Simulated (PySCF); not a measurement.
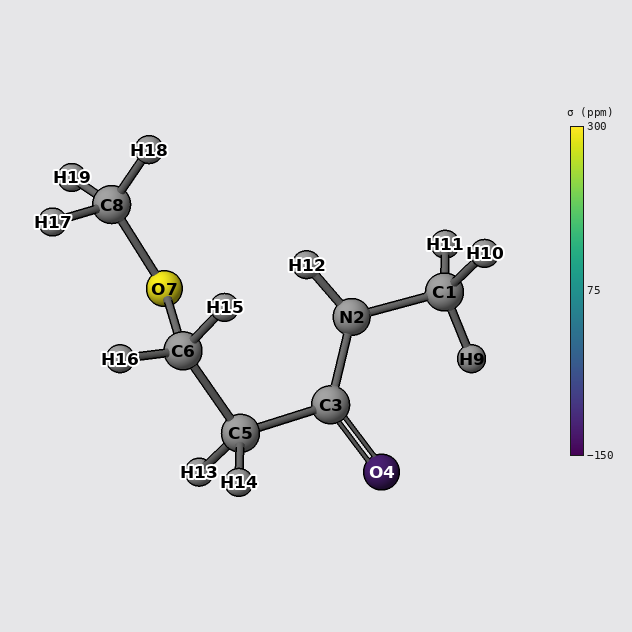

Atoms are coloured by their isotropic NMR shieldings (O only, the others grey). Geometry: a frame of a GFN2-xTB molecular-dynamics simulation, not a minimum. Properties computed with GIAO PBE0/pcSseg-1 NMR shielding, non-relativistic, gas phase (PySCF 2.14.0).

Give the isotropic NMR shieldings of the O atoms atom by atom.

```json
{"atom": "O4", "σ (ppm)": "−111.6"}
{"atom": "O7", "σ (ppm)": "290.8"}
```

Time and hardware: the PBE0/pcSseg-1 NMR shielding run behind this (19 atoms in its input) needed 73 s of wall time on one thread (processor not recorded).
